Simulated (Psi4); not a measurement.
# C$_{3}$H$_{5}$NO: single-point calculation

- system: C$_{3}$H$_{5}$NO, multiplicity 3
- method: BLYP/cc-pVDZ, UKS (Psi4 1.11)

The geometry is that of the parent species in another charge or spin state. The geometry comes from this level: PBE0-D4/def2-TZVP.

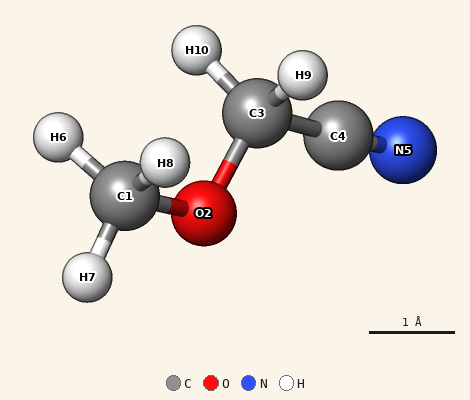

*The structure (ball-and-stick view, seen at a tilt; atoms are numbered from 1 in the order of the input).*

Bond lengths as drawn: C–C 1.46 Å, C–H 1.09 to 1.10 Å, C–N 1.15 Å and C–O 1.40 to 1.41 Å.

The input (run_ase.py):
```python
import numpy as np
from ase.calculators.psi4 import Psi4
from ase import Atoms

mol = Atoms(['C', 'O', 'C', 'C', 'N', 'H', 'H', 'H', 'H', 'H'], positions=[
    [0.002500, -0.162100, -1.509400],
    [0.669600, -0.111300, -0.272700],
    [-0.217300, 0.116000, 0.780100],
    [0.518300, 0.160200, 2.039200],
    [1.066300, 0.200800, 3.047400],
    [-0.510800, 0.783800, -1.727000],
    [0.758500, -0.341100, -2.272200],
    [-0.733400, -0.976600, -1.534700],
    [-0.975100, -0.679200, 0.851800],
    [-0.753400, 1.070000, 0.660800],
])
calc = Psi4(atoms=mol, method='blyp', basis='cc-pVDZ', memory='1600MB', num_threads=1, charge=0, multiplicity=3, label='psi4-calc', reference='uks')
calc.psi4.set_options({'puream': True, 'e_convergence': 1e-09, 'd_convergence': 1e-08, 'scf_type': 'pk', 'dft_radial_points': 99, 'dft_spherical_points': 590, 'maxiter': 100})
mol.calc = calc

print(f'energy: {mol.get_potential_energy():.6f} eV')
```

Machine: 1 thread of Intel Xeon (Granite Rapids), 64 GiB of memory available, shared host.

Launch command:
```bash
python run_ase.py
```

What the program printed:
```
=> Loading Basis Set <=

    Name: CC-PVDZ
    Role: ORBITAL
    Keyword: BASIS

         ---------------------------------------------------------
                                   SCF
                              UKS Reference
                        1 Threads,   1525 MiB Core
         ---------------------------------------------------------

  ==> Geometry <==

    Molecular point group: c1
    Full point group: C1

    Geometry (in Angstrom), charge = 0, multiplicity = 3:

       Center              X                  Y                   Z               Mass
    ------------   -----------------  -----------------  -----------------  -----------------
         C           -0.378317082964    -0.193865979508    -2.212936293062    12.000000000000
         O            0.288782917036    -0.143065979508    -0.976236293062    15.994914619570
         C           -0.598117082964     0.084234020492     0.076563706938    12.000000000000
         C            0.137482917036     0.128434020492     1.335663706938    12.000000000000
         N            0.685482917036     0.169034020492     2.343863706938    14.003074004430
         H           -0.891617082964     0.752034020492    -2.430536293062     1.007825032230
         H            0.377682917036    -0.372865979508    -2.975736293062     1.007825032230
         H           -1.114217082964    -1.008365979508    -2.238236293062     1.007825032230
         H           -1.355917082964    -0.710965979508     0.148263706938     1.007825032230
         H           -1.134217082964     1.038234020492    -0.042736293062     1.007825032230

  Running in c1 symmetry.

  Rotational constants: A =      1.00483  B =      0.08301  C =      0.07897 [cm^-1]
  Rotational constants: A =  30124.09467  B =   2488.70444  C =   2367.49986 [MHz]
  Nuclear repulsion =  157.940046966713766

  Charge       = 0
  Multiplicity = 3
  Electrons    = 38
  Nalpha       = 20
  Nbeta        = 18

  ==> Algorithm <==

  SCF Algorithm Type is PK.
  DIIS enabled.
  MOM disabled.
  Fractional occupation disabled.
  Guess Type is SAD.
  Energy threshold   = 1.00e-09
  Density threshold  = 1.00e-08
  Integral threshold = 1.00e-12

  ==> Primary Basis <==

  Basis Set: CC-PVDZ
    Blend: CC-PVDZ
    Number of shells: 45
    Number of basis functions: 95
    Number of Cartesian functions: 100
    Spherical Harmonics?: true
    Max angular momentum: 2

  ==> DFT Potential <==

   => LibXC <=

    Version 7.1.2

   => Composite Functional: BLYP <=

    BLYP GGA Exchange-Correlation Functional

    Deriv               =              1
    GGA                 =           TRUE
    Meta                =          FALSE

    Exchange Hybrid     =          FALSE
    MP2 Hybrid          =          FALSE

   => Exchange Functionals <=

    1.0000     XC_GGA_X_B88

   => Correlation Functionals <=

    1.0000     XC_GGA_C_LYP

   => LibXC Density Thresholds  <==

    XC_GGA_C_LYP:  1.00E-14
    XC_GGA_X_B88:  1.00E-15

   => Molecular Quadrature <=

    Radial Scheme          =       TREUTLER
    Pruning Scheme         =           NONE
    Nuclear Scheme         =       TREUTLER

    Blocking Scheme        =         OCTREE
    BS radius alpha        =              1
    Pruning alpha          =              1
    Radial Points          =             99
    Spherical Points       =            590
    Total Points           =         548969
    Total Blocks           =           3886
    Max Points             =            256
    Max Functions          =             95
    Weights Tolerance      =       1.00E-15

  ==> Integral Setup <==

  Using in-core PK algorithm.
   Calculation information:
      Number of atoms:                  10
      Number of AO shells:              45
      Number of primitives:            135
      Number of atomic orbitals:       100
      Number of basis functions:        95

      Integral cutoff                 1.00e-12
      Number of threads:                 1

  Performing in-core PK
  Using 20798160 doubles for integral storage.
  We computed 496695 shell quartets total.
  Whereas there are 536130 unique shell quartets.

  ==> DiskJK: Disk-Based J/K Matrices <==

    J tasked:                  Yes
    K tasked:                   No
    wK tasked:                  No
    Memory [MiB]:              621
    Schwarz Cutoff:          1E-12

  Cached 33.4% of DFT collocation blocks in 0.428 [GiB].

  Minimum eigenvalue in the overlap matrix is 2.3986160487E-03.
  Reciprocal condition number of the overlap matrix is 4.5034705788E-04.
    Using symmetric orthogonalization.

  ==> Pre-Iterations <==

  SCF Guess: Superposition of Atomic Densities via on-the-fly atomic UHF (no occupation information).

   -------------------------
    Irrep   Nso     Nmo
   -------------------------
     A         95      95
   -------------------------
    Total      95      95
   -------------------------

  ==> Iterations <==

                        Total Energy        Delta E     RMS |[F,P]|

   @UKS iter SAD:  -246.58253266612539   -2.46583e+02   0.00000e+00
   @UKS iter   1:  -246.40375332523877    1.78779e-01   1.00081e-02 ADIIS/DIIS
   @UKS iter   2:  -239.37056270892145    7.03319e+00   2.70019e-02 ADIIS/DIIS
   @UKS iter   3:  -246.63156794677980   -7.26101e+00   7.06304e-03 ADIIS/DIIS
   @UKS iter   4:  -246.21138624595281    4.20182e-01   1.05758e-02 ADIIS/DIIS
   @UKS iter   5:  -246.73343117343691   -5.22045e-01   4.95975e-03 ADIIS/DIIS
   @UKS iter   6:  -246.90020316544386   -1.66772e-01   3.18930e-03 ADIIS/DIIS
   @UKS iter   7:  -246.94237990539261   -4.21767e-02   1.28980e-03 ADIIS/DIIS
   @UKS iter   8:  -246.94959738984048   -7.21748e-03   9.11603e-04 ADIIS/DIIS
   @UKS iter   9:  -246.95135659685423   -1.75921e-03   7.06873e-04 ADIIS/DIIS
   @UKS iter  10:  -246.95430488758376   -2.94829e-03   9.98579e-05 DIIS
   @UKS iter  11:  -246.95435166664669   -4.67791e-05   4.78150e-05 DIIS
   @UKS iter  12:  -246.95436025007450   -8.58343e-06   3.09932e-05 DIIS
   @UKS iter  13:  -246.95436578787482   -5.53780e-06   2.69398e-06 DIIS
   @UKS iter  14:  -246.95436545785057    3.30024e-07   7.97808e-06 DIIS
   @UKS iter  15:  -246.95436581063183   -3.52781e-07   2.54707e-06 DIIS
   @UKS iter  16:  -246.95436584727022   -3.66384e-08   6.20074e-07 DIIS
   @UKS iter  17:  -246.95436584990773   -2.63751e-09   2.95088e-07 DIIS
   @UKS iter  18:  -246.95436585048958   -5.81849e-10   1.96532e-07 DIIS
   @UKS iter  19:  -246.95436585113717   -6.47589e-10   1.08613e-07 DIIS
   @UKS iter  20:  -246.95436585088638    2.50793e-10   9.78304e-08 DIIS
   @UKS iter  21:  -246.95436584804219    2.84419e-09   1.75787e-07 DIIS
   @UKS iter  22:  -246.95436584187573    6.16646e-09   1.54706e-07 DIIS
   @UKS iter  23:  -246.95436584089049    9.85239e-10   3.34977e-08 DIIS
   @UKS iter  24:  -246.95436584087827    1.22213e-11   5.88326e-09 DIIS
  Energy and wave function converged.

  ==> Post-Iterations <==

   Electrons on quadrature grid:
      Nalpha   =   19.9999995463 ; deviation = -4.537e-07
      Nbeta    =   18.0000004141 ; deviation = 4.141e-07
      Ntotal   =   37.9999999603 ; deviation = -3.966e-08

   @Spin Contamination Metric:   2.977803133E-03
   @S^2 Expected:                2.000000000E+00
   @S^2 Observed:                2.002977803E+00
   @S   Expected:                1.000000000E+00
   @S   Observed:                1.000000000E+00

    Orbital Energies [Eh]
    ---------------------

    Alpha Occupied:

       1A    -18.894480     2A    -13.996411     3A    -10.024888
       4A     -9.997646     5A     -9.937627     6A     -1.033852
       7A     -0.816659     8A     -0.717583     9A     -0.631836
      10A     -0.501866    11A     -0.494184    12A     -0.489466
      13A     -0.405034    14A     -0.397698    15A     -0.341837
      16A     -0.307293    17A     -0.288181    18A     -0.287983
      19A     -0.285566    20A     -0.025431

    Alpha Virtual:

      21A      0.006790    22A      0.015981    23A      0.052034
      24A      0.075418    25A      0.076328    26A      0.094219
      27A      0.105659    28A      0.153302    29A      0.181045
      30A      0.255031    31A      0.378661    32A      0.383306
      33A      0.400563    34A      0.433577    35A      0.434860
      36A      0.485057    37A      0.512192    38A      0.535084
      39A      0.539187    40A      0.544535    41A      0.567496
      42A      0.579339    43A      0.619574    44A      0.659016
      45A      0.717370    46A      0.765294    47A      0.782184
      48A      0.815315    49A      0.872134    50A      0.901799
      51A      0.902645    52A      0.921943    53A      1.051307
      54A      1.059329    55A      1.087634    56A      1.089902
      57A      1.124849    58A      1.243797    59A      1.301267
      60A      1.318102    61A      1.360159    62A      1.442178
      63A      1.461144    64A      1.470517    65A      1.510338
      66A      1.529627    67A      1.566251    68A      1.594097
      69A      1.602215    70A      1.628691    71A      1.714920
      72A      1.753099    73A      1.770673    74A      1.803511
      75A      1.848326    76A      1.849513    77A      1.897510
      78A      1.938036    79A      1.990817    80A      2.056108
      81A      2.109205    82A      2.273436    83A      2.296053
      84A      2.296378    85A      2.318055    86A      2.341242
      87A      2.523856    88A      2.566365    89A      2.712503
      90A      2.800560    91A      2.831002    92A      2.870777
      93A      2.904807    94A      3.081375    95A      3.179493

    Beta Occupied:

       1A    -18.881552     2A    -13.986841     3A    -10.023305
       4A     -9.996496     5A     -9.934131     6A     -1.010271
       7A     -0.796304     8A     -0.706710     9A     -0.618230
      10A     -0.490627    11A     -0.480744    12A     -0.467397
      13A     -0.393535    14A     -0.389775    15A     -0.330449
      16A     -0.272783    17A     -0.272185    18A     -0.261209

    Beta Virtual:

      19A     -0.252628    20A      0.000891    21A      0.027855
      22A      0.028547    23A      0.057175    24A      0.079736
      25A      0.084478    26A      0.109504    27A      0.113639
      28A      0.164120    29A      0.197535    30A      0.262113
      31A      0.385433    32A      0.390376    33A      0.411872
      34A      0.444421    35A      0.448934    36A      0.494969
      37A      0.523886    38A      0.545445    39A      0.549810
      40A      0.559175    41A      0.572165    42A      0.587795
      43A      0.627921    44A      0.668098    45A      0.729142
      46A      0.784399    47A      0.796242    48A      0.830300
      49A      0.884652    50A      0.914591    51A      0.915036
      52A      0.934364    53A      1.065125    54A      1.083556
      55A      1.100243    56A      1.109399    57A      1.140482
      58A      1.254480    59A      1.310877    60A      1.323022
      61A      1.378398    62A      1.451337    63A      1.475332
      64A      1.484872    65A      1.521697    66A      1.537307
      67A      1.579463    68A      1.608115    69A      1.610436
      70A      1.644514    71A      1.729664    72A      1.766542
      73A      1.791297    74A      1.819714    75A      1.871064
      76A      1.886602    77A      1.914736    78A      1.954347
      79A      1.996955    80A      2.065177    81A      2.129325
      82A      2.292737    83A      2.303809    84A      2.312098
      85A      2.326931    86A      2.348598    87A      2.544787
      88A      2.584715    89A      2.732521    90A      2.815208
      91A      2.861957    92A      2.906533    93A      2.937182
      94A      3.095967    95A      3.191784

    Final Occupation by Irrep:
              A
    DOCC [    18 ]
    SOCC [     2 ]
    NA   [    20 ]
    NB   [    18 ]

  @UKS Final Energy:  -246.95436584087827

   => Energetics <=

    Nuclear Repulsion Energy =            157.9400469667137656
    One-Electron Energy =                -646.5171202610456476
    Two-Electron Energy =                 275.1106203220808766
    DFT Exchange-Correlation Energy =     -33.4879128686272907
    Empirical Dispersion Energy =           0.0000000000000000
    VV10 Nonlocal Energy =                  0.0000000000000000
    Total Energy =                       -246.9543658408782676

  UHF NO Occupations:
  HONO-2 :   18  A 1.9995049
  HONO-1 :   19  A 1.0000000
  HONO-0 :   20  A 1.0000000
  LUNO+0 :   21  A 0.0004951
  LUNO+1 :   22  A 0.0003003
  LUNO+2 :   23  A 0.0001908
  LUNO+3 :   24  A 0.0001551

Computation Completed

Properties will be evaluated at   0.000000,   0.000000,   0.000000 [a0]

Properties computed using the SCF density matrix

 Multipole Moments:

 ------------------------------------------------------------------------------------
     Multipole            Electronic (a.u.)      Nuclear  (a.u.)        Total (a.u.)
 ------------------------------------------------------------------------------------

 L = 1.  Multiply by 2.5417464519 to convert [e a0] to [Debye]
 Dipole X            :          2.8021568           -3.8613703           -1.0592135
 Dipole Y            :          0.2143240           -0.2842285           -0.0699044
 Dipole Z            :          5.2117079           -7.0790636           -1.8673557
 Magnitude           :                                                    2.1479844

 ------------------------------------------------------------------------------------

	total time  =         44 seconds =       0.73 minutes
```

Standard output:
```
energy: -6719.970579 eV
```

Results in brief:

```csv
quantity,value
outcome,converged
total energy,−246.954366 hartree
basis functions,95
⟨S²⟩,2.003
dipole moment,5.46 D
wall time,46 s
peak memory,0.88 GiB
```
